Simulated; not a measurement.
# LiF (001) on Ag(100): work function and capacitance

How does LiF (001) on Ag(100) act as a gate dielectric or work-function layer?

Main program and level: unnamed code; plane-wave DFT, PBE-D3(BJ), built-in PAW.

**1. The structure**

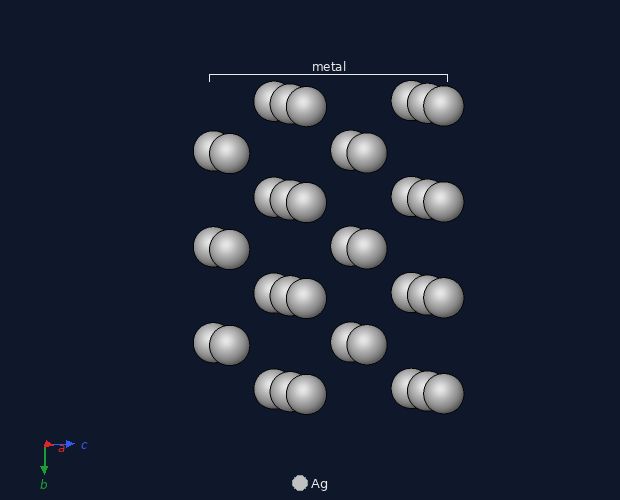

The starting structure, seen from the side, with the c axis across the page (silver light grey). 2×3×1 cells are drawn. Some periodic images of atoms are drawn too.

The cell holds 4 atoms: 4 Ag. Its edges and angles: a = 2.850 Å, b = 2.850 Å, c = 24.208 Å, α = 90.0°, β = 90.0°, γ = 90.0°. Vacuum lies along c.

**2. The bare metal**

The metal alone, strained to the film's lattice, gives the work function from which the change is counted. The dipole correction removes the false field that a one-sided slab makes across the periodic vacuum, so each face gets a flat vacuum level of its own.

The input, input.yaml:

```yaml
crystal:
  lattice:
    - [2.84964033, 0.0, 0.0]
    - [0.0, 2.84964033, 0.0]
    - [0.0, 0.0, 24.2079638078]
  atoms:
    - { symbol: Ag, position: [0.5, 0.5, 0.3717784805] }
    - { symbol: Ag, position: [0.0, 0.0, 0.4572594935] }
    - { symbol: Ag, position: [0.5, 0.5, 0.5427405065] }
    - { symbol: Ag, position: [0.0, 0.0, 0.6282215195] }
kpoints:
  mp_grid: { grid: [12, 12, 1] }
hamiltonian:
  xc: pbe
  dispersion: d3bj
scf:
  occupations: { method: fermi_dirac, width: 0.1 }
  convergence: { dr2_threshold: 1.0e-09 }
efield:
  axis: 3
  dipole_correction: true
  ramp_position: 0.97
  ramp_width: 0.06
relax:
  f_tol: 0.005
  max_steps: 90
  constraints: [{ sites: [0, 1] }]
output:
  write_potential: true
  write_density: true
  volumetric_format: npy
```

Command:

```
$ dft run input.yaml --threads 4 --pin off --max-ram 12288MiB --backend cpu --events-out ev --progress --plain --runs-dir out
```

Numbers of over 12 decimals in the logs are rounded to 6 here.

What it wrote:

```text
Engine: dft, aarch64-unknown-linux-gnu
Pseudopotentials: kind: paw
Pseudopotential: Ag, paw, valence charge 19, recommended cutoff 420 eV (normal), Ag.paw
Functional definition: PBE
  parameter kappa = 0.804
  parameter beta = 0.066725
  exchange = pbe_x(kappa = kappa, mu = beta*pi^2/3)
  correlation = pbe_c(beta = beta)
Crystal: 4 atoms, lattice volume = 196.580 Å³
Basis set: ecut = 420 eV, 3853 PW (Γ), exchange–correlation on 40×40×324 points (8 copies of the dense FFT grid, shifted against one another)
Bands: 46, of which v1, the nominal top of the filled ones, is band 38 counted from 1 (37 counted from 0)
Symmetry: 8 space group operations
k-points: 28 of 144
Non-local potential: Ag, projectors of the file, l = 0: 3, l = 1: 2, l = 2: 2, l = 3: 1
PAW form: soft (Blöchl's): semilocal exchange-correlation on the pseudo side does not see the compensation charge
PAW one-centre angular grid: Ag, 590 points (default); XC on 64 Gauss nodes
Initial density: superposition of atomic densities (neutral atoms: chi_scale 0, normalization atom), corrected by the library's trained network
Initial wavefunctions: pseudopotential atomic-orbital guess
Functional: x = pbe(κ = 0.804, μ = 0.219515), c = pbe(β = 0.066725)
SCF iter   1: F=—  HF=-30363.068374 eV  |F-HF|=—  |Δ(HF+E_count)|=         —  Δρ=9.39e-4  dr2=3.44e-3  ethr=1.77e-3  p=0.000 e·Å  D=3.25e-13 V/Å  ΔV_dip=-0.00 eV  dr2_dipole=2.96e-8  V_vac-E_F(+/−)=4.22/4.22 eV  ⟨swp⟩=8.0  Hψ=5517  notcnv=0  defer=4
efield: sawtooth ramp at fractional position 0.9700 (set: `efield.ramp_position`, or a place that a band, a saddle search or an elastic batch's reference lends), width 0.0600; the density the first Hamiltonian is built on has a dipole p = 0.000 e·Å; the dipole correction subtracts the counter field D = 3.25e-13 V/Å, which shifts the + side's vacuum level by -0.00 eV against the − side's; the planar-averaged density in the ramp window peaks in size at 6.3e-6 e/Å³
preconditioner: auto → LDOS  [metal: Δε(μ)=0.200 eV  Ē_g=9.146 eV  σ=0.100 eV  W_gap=0.46  n_scr=36 (ndim 8)  ℏωp=17.6 eV  f_vac=0.607  D(μ)=1.08/eV (n_scr^D=6)  β→1.0]
SCF iter   2: F=—  HF=-30363.073885 eV  |F-HF|=—  |Δ(HF+E_count)|=   5.51e-3  Δρ=8.99e-4  dr2=1.77e-3  ethr=4.53e-6  p=0.000 e·Å  D=3.06e-6 V/Å  ΔV_dip=-0.00 eV  dr2_dipole=2.58e-8  V_vac-E_F(+/−)=4.28/4.28 eV  ⟨swp⟩=3.0  Hψ=3058  notcnv=0  defer=39
SCF iter   3: F=—  HF=-30363.073525 eV  |F-HF|=—  |Δ(HF+E_count)|=   3.60e-4  Δρ=3.86e-4  dr2=2.32e-4  ethr=2.33e-6  p=0.000 e·Å  D=4.80e-6 V/Å  ΔV_dip=-0.00 eV  dr2_dipole=7.01e-9  V_vac-E_F(+/−)=4.28/4.28 eV  ⟨swp⟩=2.0  Hψ=2081  notcnv=0  defer=39
SCF iter   4: F=—  HF=-30363.073481 eV  |F-HF|=—  |Δ(HF+E_count)|=   4.39e-5  Δρ=5.43e-5  dr2=9.06e-6  ethr=3.05e-7  p=0.000 e·Å  D=2.11e-6 V/Å  ΔV_dip=-0.00 eV  dr2_dipole=8.66e-10  V_vac-E_F(+/−)=4.28/4.28 eV  ⟨swp⟩=2.1  Hψ=1979  notcnv=0  defer=39
SCF iter   5: F=—  HF=-30363.073505 eV  |F-HF|=—  |Δ(HF+E_count)|=   2.44e-5  Δρ=2.37e-5  dr2=1.26e-6  ethr=1.19e-8  p=0.000 e·Å  D=3.49e-7 V/Å  ΔV_dip=-0.00 eV  dr2_dipole=1.12e-11  V_vac-E_F(+/−)=4.28/4.28 eV  ⟨swp⟩=2.3  Hψ=2049  notcnv=0  defer=39
SCF iter   6: F=—  HF=-30363.073508 eV  |F-HF|=—  |Δ(HF+E_count)|=   2.77e-6  Δρ=8.35e-6  dr2=1.58e-7  ethr=1.65e-9  p=0.000 e·Å  D=1.28e-7 V/Å  ΔV_dip=-0.00 eV  dr2_dipole=2.11e-13  V_vac-E_F(+/−)=4.28/4.28 eV  ⟨swp⟩=2.0  Hψ=1861  notcnv=0  defer=39
SCF iter   7: F=—  HF=-30363.073508 eV  |F-HF|=—  |Δ(HF+E_count)|=   1.24e-8  Δρ=2.52e-6  dr2=1.06e-8  ethr=2.08e-10  p=0.000 e·Å  D=4.33e-8 V/Å  ΔV_dip=-0.00 eV  dr2_dipole=1.13e-12  V_vac-E_F(+/−)=4.28/4.28 eV  ⟨swp⟩=2.1  Hψ=1927  notcnv=0  defer=39
SCF iter   8: F=-30363.073508 eV  HF=-30363.073508 eV  |F-HF|=1.19e-9  |Δ(HF+E_count)|=   1.36e-8  Δρ=3.95e-7  dr2=3.29e-10  ethr=1.32e-12  p=0.000 e·Å  D=5.02e-9 V/Å  ΔV_dip=-0.00 eV  dr2_dipole=8.75e-14  V_vac-E_F(+/−)=4.28/4.28 eV  ⟨swp⟩=6.4  Hψ=7760  notcnv=0
SCF 1 converged in 8 iterations: F = -30363.073508 eV  dr2 = 3.29e-10
  greatest PAW one-centre occupation: 1.000 electrons in one spin orbital (limit 2), on the Ag atom at site 2 (counted from 0), in its partial waves of l = 0
relax step   1: F+E_penalty+E_count = -30363.07350794 eV  Δ(F+E_penalty+E_count) = +0.000e0 eV  max|allowed force component| = 2.599e-2 eV/Å  Δτ_max = 0.0000 Å  (8 SCF iters, accepted)
Initial density: handed on by an earlier stage of this run
Initial wavefunctions: those handed on with the density
iter 1 solved again at ethr=1.16e-6 eV; its pass at ethr=3.10e-3 eV (dr2=8.82e-4 eV) is discarded
SCF iter   1: F=—  HF=-30363.073941 eV  |F-HF|=—  |Δ(HF+E_count)|=         —  Δρ=7.07e-4  dr2=9.57e-4  ethr=1.16e-6  p=0.000 e·Å  D=3.12e-8 V/Å  ΔV_dip=-0.00 eV  dr2_dipole=1.46e-6  V_vac-E_F(+/−)=4.28/4.28 eV  ⟨swp⟩=2.9  Hψ=4359  notcnv=0  defer=54
efield: sawtooth ramp at fractional position 0.9700 (set: `efield.ramp_position`, or a place that a band, a saddle search or an elastic batch's reference lends), width 0.0600; the density the first Hamiltonian is built on has a dipole p = 0.000 e·Å; the dipole correction subtracts the counter field D = 3.12e-8 V/Å, which shifts the + side's vacuum level by -0.00 eV against the − side's; the planar-averaged density in the ramp window peaks in size at 1.1e-6 e/Å³
preconditioner: auto → LDOS  [metal: Δε(μ)=0.188 eV  Ē_g=9.135 eV  σ=0.100 eV  W_gap=0.43  n_scr=36 (ndim 8)  ℏωp=17.6 eV  f_vac=0.607  D(μ)=1.10/eV (n_scr^D=6)  β→1.0]
SCF iter   2: F=—  HF=-30363.073893 eV  |F-HF|=—  |Δ(HF+E_count)|=   4.74e-5  Δρ=6.19e-4  dr2=1.32e-3  ethr=1.16e-6  p=0.000 e·Å  D=4.46e-4 V/Å  ΔV_dip=-0.01 eV  dr2_dipole=1.48e-4  V_vac-E_F(+/−)=4.27/4.28 eV  ⟨swp⟩=2.1  Hψ=2188  notcnv=0  defer=54
SCF iter   3: F=—  HF=-30363.073625 eV  |F-HF|=—  |Δ(HF+E_count)|=   2.69e-4  Δρ=1.21e-4  dr2=4.03e-5  ethr=1.16e-6  p=-0.000 e·Å  D=-4.93e-5 V/Å  ΔV_dip=0.00 eV  dr2_dipole=6.34e-6  V_vac-E_F(+/−)=4.28/4.28 eV  ⟨swp⟩=2.0  Hψ=2086  notcnv=0  defer=54
SCF iter   4: F=—  HF=-30363.073640 eV  |F-HF|=—  |Δ(HF+E_count)|=   1.54e-5  Δρ=1.14e-4  dr2=2.27e-5  ethr=5.30e-8  p=-0.000 e·Å  D=-5.10e-5 V/Å  ΔV_dip=0.00 eV  dr2_dipole=2.59e-9  V_vac-E_F(+/−)=4.28/4.28 eV  ⟨swp⟩=2.0  Hψ=2218  notcnv=0  defer=54
SCF iter   5: F=—  HF=-30363.073632 eV  |F-HF|=—  |Δ(HF+E_count)|=   7.77e-6  Δρ=6.98e-6  dr2=7.33e-8  ethr=2.98e-8  p=-0.000 e·Å  D=-1.00e-4 V/Å  ΔV_dip=0.00 eV  dr2_dipole=2.75e-9  V_vac-E_F(+/−)=4.28/4.28 eV  ⟨swp⟩=2.0  Hψ=2211  notcnv=0  defer=54
SCF iter   6: F=—  HF=-30363.073630 eV  |F-HF|=—  |Δ(HF+E_count)|=   2.50e-6  Δρ=2.91e-6  dr2=1.65e-8  ethr=9.64e-11  p=-0.000 e·Å  D=-1.04e-4 V/Å  ΔV_dip=0.00 eV  dr2_dipole=4.34e-10  V_vac-E_F(+/−)=4.28/4.28 eV  ⟨swp⟩=3.1  Hψ=2450  notcnv=0  defer=54
SCF iter   7: F=—  HF=-30363.073630 eV  |F-HF|=—  |Δ(HF+E_count)|=   2.85e-8  Δρ=9.24e-7  dr2=1.89e-9  ethr=2.17e-11  p=-0.000 e·Å  D=-1.06e-4 V/Å  ΔV_dip=0.00 eV  dr2_dipole=1.19e-10  V_vac-E_F(+/−)=4.28/4.28 eV  ⟨swp⟩=2.1  Hψ=1901  notcnv=0  defer=54
SCF iter   8: F=-30363.073630 eV  HF=-30363.073630 eV  |F-HF|=1.12e-9  |Δ(HF+E_count)|=  4.91e-10  Δρ=3.37e-7  dr2=1.86e-10  ethr=1.32e-12  p=-0.000 e·Å  D=-1.07e-4 V/Å  ΔV_dip=0.00 eV  dr2_dipole=2.27e-11  V_vac-E_F(+/−)=4.28/4.28 eV  ⟨swp⟩=8.0  Hψ=7406  notcnv=0
SCF 2 converged in 8 iterations: F = -30363.073630 eV  dr2 = 1.86e-10
  greatest PAW one-centre occupation: 1.000 electrons in one spin orbital (limit 2), on the Ag atom at site 1 (counted from 0), in its partial waves of l = 0
relax step   2: F+E_penalty+E_count = -30363.07362985 eV  Δ(F+E_penalty+E_count) = -1.219e-4 eV  max|allowed force component| = 2.388e-2 eV/Å  Δτ_max = 0.0288 Å  (8 SCF iters, accepted)
SCF iter   1: F=—  HF=-30363.073852 eV  |F-HF|=—  |Δ(HF+E_count)|=         —  Δρ=3.10e-4  dr2=1.90e-4  ethr=2.40e-6  p=-0.000 e·Å  D=-1.07e-4 V/Å  ΔV_dip=0.00 eV  dr2_dipole=1.29e-6  V_vac-E_F(+/−)=4.28/4.28 eV  ⟨swp⟩=3.0  Hψ=3007  notcnv=0  defer=51
efield: sawtooth ramp at fractional position 0.9700 (set: `efield.ramp_position`, or a place that a band, a saddle search or an elastic batch's reference lends), width 0.0600; the density the first Hamiltonian is built on has a dipole p = -0.000 e·Å; the dipole correction subtracts the counter field D = -1.07e-4 V/Å, which shifts the + side's vacuum level by +0.00 eV against the − side's; the planar-averaged density in the ramp window peaks in size at 1.1e-6 e/Å³
preconditioner: auto → LDOS  [metal: Δε(μ)=0.199 eV  Ē_g=9.138 eV  σ=0.100 eV  W_gap=0.45  n_scr=36 (ndim 8)  ℏωp=17.6 eV  f_vac=0.607  D(μ)=1.09/eV (n_scr^D=6)  β→1.0]
SCF iter   2: F=—  HF=-30363.073821 eV  |F-HF|=—  |Δ(HF+E_count)|=   3.05e-5  Δρ=2.84e-4  dr2=2.57e-4  ethr=2.50e-7  p=-0.000 e·Å  D=-2.84e-4 V/Å  ΔV_dip=0.01 eV  dr2_dipole=2.05e-5  V_vac-E_F(+/−)=4.29/4.28 eV  ⟨swp⟩=2.3  Hψ=2551  notcnv=0  defer=51
SCF iter   3: F=—  HF=-30363.073764 eV  |F-HF|=—  |Δ(HF+E_count)|=   5.72e-5  Δρ=5.73e-5  dr2=6.91e-6  ethr=2.50e-7  p=-0.000 e·Å  D=-7.36e-5 V/Å  ΔV_dip=0.00 eV  dr2_dipole=4.84e-7  V_vac-E_F(+/−)=4.28/4.28 eV  ⟨swp⟩=2.0  Hψ=1972  notcnv=0  defer=51
SCF iter   4: F=—  HF=-30363.073799 eV  |F-HF|=—  |Δ(HF+E_count)|=   3.50e-5  Δρ=4.92e-5  dr2=4.17e-6  ethr=9.09e-9  p=-0.000 e·Å  D=-8.71e-5 V/Å  ΔV_dip=0.00 eV  dr2_dipole=1.04e-10  V_vac-E_F(+/−)=4.28/4.28 eV  ⟨swp⟩=2.6  Hψ=2328  notcnv=0  defer=51
SCF iter   5: F=—  HF=-30363.073798 eV  |F-HF|=—  |Δ(HF+E_count)|=   8.18e-7  Δρ=2.00e-5  dr2=7.28e-7  ethr=5.48e-9  p=-0.000 e·Å  D=-7.89e-5 V/Å  ΔV_dip=0.00 eV  dr2_dipole=6.21e-10  V_vac-E_F(+/−)=4.28/4.28 eV  ⟨swp⟩=2.1  Hψ=1753  notcnv=0  defer=51
SCF iter   6: F=—  HF=-30363.073798 eV  |F-HF|=—  |Δ(HF+E_count)|=   1.59e-7  Δρ=5.62e-6  dr2=5.76e-8  ethr=9.58e-10  p=-0.000 e·Å  D=-7.17e-5 V/Å  ΔV_dip=0.00 eV  dr2_dipole=9.61e-10  V_vac-E_F(+/−)=4.28/4.28 eV  ⟨swp⟩=2.0  Hψ=1971  notcnv=0  defer=51
SCF iter   7: F=—  HF=-30363.073798 eV  |F-HF|=—  |Δ(HF+E_count)|=   9.69e-9  Δρ=9.62e-7  dr2=2.20e-9  ethr=7.57e-11  p=-0.000 e·Å  D=-6.97e-5 V/Å  ΔV_dip=0.00 eV  dr2_dipole=2.00e-10  V_vac-E_F(+/−)=4.28/4.28 eV  ⟨swp⟩=2.0  Hψ=2154  notcnv=0  defer=51
SCF iter   8: F=-30363.073798 eV  HF=-30363.073798 eV  |F-HF|=4.37e-11  |Δ(HF+E_count)|=  1.60e-10  Δρ=1.98e-7  dr2=1.25e-10  ethr=1.32e-12  p=-0.000 e·Å  D=-6.89e-5 V/Å  ΔV_dip=0.00 eV  dr2_dipole=5.57e-12  V_vac-E_F(+/−)=4.28/4.28 eV  ⟨swp⟩=8.0  Hψ=7254  notcnv=0
SCF 3 converged in 8 iterations: F = -30363.073798 eV  dr2 = 1.25e-10
relax step   3: F+E_penalty+E_count = -30363.07379807 eV  Δ(F+E_penalty+E_count) = -1.682e-4 eV  max|allowed force component| = 3.074e-4 eV/Å  Δτ_max = 0.0123 Å  (8 SCF iters, accepted)
NSCF: frozen V_eff on 28 k-points
the band table was solved once a step of the walk had ended and its energy, with any forces and stress, was formed, with the checks that follow a solve (6522 applications of the Hamiltonian). They found nothing against the state; the energy, forces and stress were not computed again (output.eigenvalues in the input reference)
WARN: The output density's exchange-correlation potential varies sharply where the density is thin. Do not read a vacuum level from v_tot or v_xc, or from such a field of the output density. On a cell that repeats whose density bears no net charge and no dipole along the vacuum's axis use v_es (v_loc + v_h of the components); under efield.dipole_correction with no amplitude use v_es + v_field, which holds any externa [...]
SCF converged after 8 iterations
Free energy (F): -30363.073798 eV
Harris-Foulkes:  -30363.073798 eV  (|F-HF|=4.37e-11)
Internal energy: -30363.035902 eV  (E = F + TS)
E sigma→0 (E₀):  -30363.054850 eV
Entropy (-TS):   -0.037896 eV (-9.474 meV/atom)
Fermi energy:    3.271603 eV
Dipole field:    D = -0.000066 V/Å  (p = -0.000071 e·Å, saw-weighted, corrected)
Work function:   Φ+ = 4.2825 eV   Φ− = 4.2809 eV
Levels:          The Fermi level and band energies are counted from a zero that moves with the ramp; work functions are not
--- Per-component energies (eV) ---
  E_band       = -2000.400670
  E_kinetic    = 2110.087817
  E_local      = -123505.410273  (includes V_loc(G=0)·N_el)
  E_nonlocal   = 320.824191
  E_hartree    = 60830.228295
  E_xc         = -738.487519
  E_vxc        = -938.132028  (∫ρ·V_xc dr)
  E_paw        = -15609.256387  (= ΣΔE_a)
  E_vpaw       = -1648.227664  (= ΣTr[D̂ρ^β])
  E_aug_tail   = 0.001274  (compensation charges beyond the density's cutoff)
  E_efield     = 0.000000  (sawtooth field / dipole correction)
  E_vefield    = 0.000035  (∫n·V_field dr)
  E_ewald      = 46230.711815
  E_disp       = -1.735116  (pairwise vdW)
  E_smearing   = -0.037896  (= −TS)
  E_closure    = -0.000000  (closes the sum)
  Σ components = -30363.073798   (vs F -30363.073798, Δ=0.00e0)
--- Forces (eV/Å), atoms counted from 1 ---
  atom   1  Ag    -0.00000000     0.00000000    -0.01499165
  atom   2  Ag    -0.00000000     0.00000000     0.01444024
  atom   3  Ag     0.00000000     0.00000000     0.00030736
  atom   4  Ag     0.00000000     0.00000000     0.00024325
  max |Σ_I F_I| component: 7.92e-7 eV/Å
--- Band table (eV; the first three rows and the last of 28) ---
  k-point 0: bands = [... 34 lower, 0.2337, 0.3069, 0.3669, 0.3669, 0.4731, 2.9268, 4.4003, 7.3920, ... 4 higher]
  k-point 1: bands = [... 34 lower, 0.0705, 0.1510, 0.2554, 0.3916, 0.8270, 3.1421, 4.6936, 7.5268, ... 4 higher]
  k-point 2: bands = [... 34 lower, 0.0235, 0.0467, 0.2139, 0.3859, 1.3461, 3.7018, 5.4469, 7.8990, ... 4 higher]
  k-point 27: bands = [... 34 lower, 0.8205, 0.8235, 5.8235, 5.8235, 7.7582, 7.7582, 10.1293, 10.1293, ... 4 higher]
--- Relaxed structure (3 steps of the walk, 3 accepted, 0 SCFs on fresh bases) ---
  F+E_penalty+E_count = -30363.07379807 eV   max|allowed force component| = 3.074e-4 eV/Å
  atoms:
    - { symbol: Ag, position: [0.500000, 0.500000, 0.371778] }
    - { symbol: Ag, position: [0.0, 0.0, 0.457259] }
    - { symbol: Ag, position: [0.500000, 0.500000, 0.543231] }
    - { symbol: Ag, position: [0, 0.0, 0.628903] }
```

Elapsed: 18 s, on 4 threads of Arm Neoverse V1, shared host; peak memory 0.56 GiB.

Relaxation path:

```
step  energy less that of the first step (eV)  largest force component (eV/Å)
   1                                   0.0000                          0.0260
   2                                  -0.0001                          0.0239
   3                                  -0.0003                          0.0003
```

Forces are held to the 8 operations that the run works with; a distortion that breaks them can't arise in this run.

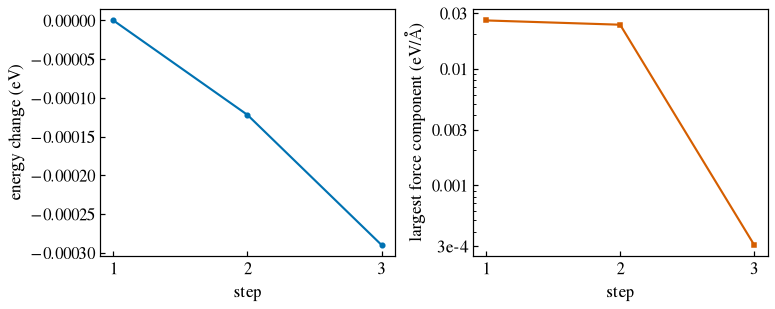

Energy and largest force along the relaxation.

The atoms that moved most (Å):

```
atom     dx     dy     dz  length
 Ag4  0.000  0.000  0.017   0.017
 Ag3  0.000  0.000  0.012   0.012
```

Final coordinates:

```xyz
4
Lattice="2.8496 0.0000 0.0000 0.0000 2.8496 0.0000 0.0000 0.0000 24.2080" Properties=species:S:1:pos:R:3
Ag    1.4248    1.4248    9.0000
Ag    0.0000    0.0000   11.0693
Ag    1.4248    1.4248   13.1505
Ag    0.0000    0.0000   15.2245
```

This step gave:

* energy at zero smearing: -30363.0549 eV
* work function, upper face: 4.283 eV
* dipole along the normal: -7.13e-5 e·Å

Running mean over 2.069 and then 2.015 Å of the planar mean; the ramp of the sawtooth is left out. Electron's electrostatic potential energy less the Fermi level against z:

| z (Å) | electron's electrostatic potential energy less the Fermi level (eV) |
| --- | --- |
| 4 | 4.28 |
| 6 | 4.15 |
| 8 | -1.30 |
| 10 | -6.17 |
| 12 | -6.20 |
| 14 | -6.18 |
| 16 | -2.34 |
| 18 | 4.05 |
| 20 | 4.28 |

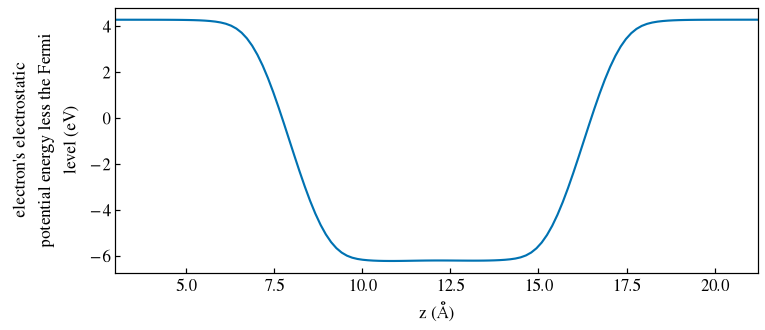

Electron's electrostatic potential energy less the Fermi level against z.

The relaxation took 3 steps and lowered the energy by 2.9e-4 eV; the largest force on the free atoms ends at 3.1e-4 eV/Å.

The work function of the upper face is 4.28 eV.

(Continued in part 2 of 6.)

[Logs are printed without paths, hosts, clocks, repeated set-up lines and the standing remarks that a program may print on its own settings, such as how far it seeks lower states.]

[Hosts, paths, dates, database ids (printed as entryN), source tags and the programs' standing remarks are cut or masked in the printed files.]

[Maps of the electrostatic potential energy from the program leave out the sawtooth potential of an applied field or a dipole correction, so their vacuum need not be flat; planar profiles and work functions include it.]
